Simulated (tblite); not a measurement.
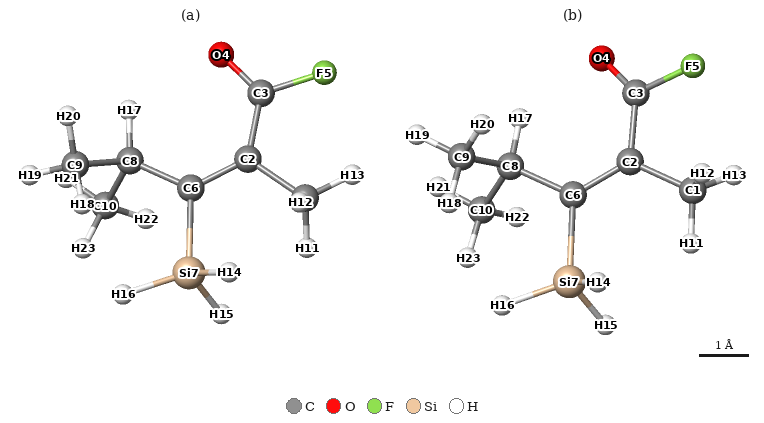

The structure of C7H13FOSi before (left) and after (right) a relaxation, at one scale.

The picture is a ball-and-stick view, seen from a free direction.

All numbers below come from GFN2-xTB geometry optimisation, gas phase (tblite). 

### Describe what moved and what it gained.

H19 moves most after the best rigid fit: 0.86 Å. Largest moves by element: H 0.86 Å, F 0.59 Å, C 0.19 Å, Si 0.19 Å, O 0.11 Å. Near-neighbour distances that change, for instance: C1–Si7 2.830 → 3.140 Å, C6–C8 1.446 → 1.504 Å, C6–Si7 1.863 → 1.906 Å, C2–C6 1.310 → 1.351 Å. Bond angles that change, for instance: C6–C8–H17 119.3° → 110.0°, C9–C8–C10 103.3° → 110.9°, C1–C2–C6 116.5° → 123.1°. Among other motions, groups turn about C8–C9 by about 35°, C1–C2 by about 30°. Over 128 geometry steps the energy falls by 0.811 eV.

The GFN2-xTB geometry optimisation behind this (23 atoms in its input) took 1 s on one thread of Arm Neoverse V2, with a peak memory of 0.18 GiB. The host was shared with other jobs, which can slow a run.
